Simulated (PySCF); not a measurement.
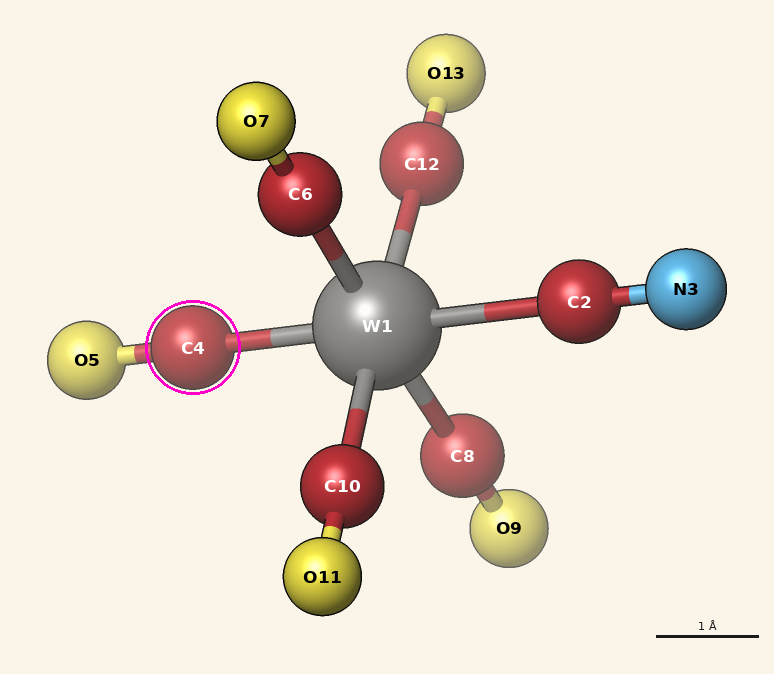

Orthographic view. Depth is shown by fading: the farther an atom, the more it takes the colour of the background. The species has charge −1 and is a spin singlet. The computed structure is the end point of a PBE0-D3(BJ)/def2-SVP optimisation. No frequency run is at hand to confirm it as a minimum.

Name the neighbours of the circled atom.

Answer. The circled atom is C4; it is bonded to W1, O5.

What is the shortest path along bonds from the circled atom to O7?

Answer. C4–W1–C6–O7, 3 bonds; through space the two are 3.82 Å apart.

Of W1 and C10, which is nearer the viewer?

Answer. C10; the bond to W1 points away from the viewer, so it looks shorter than its 2.06 Å.

The PBE0-D3(BJ)/def2-SVP geometry optimisation behind this (13 atoms in its input) took 8.4 min on one thread of AMD EPYC, with a peak memory of 0.96 GiB. The host was shared, so the time is rough.
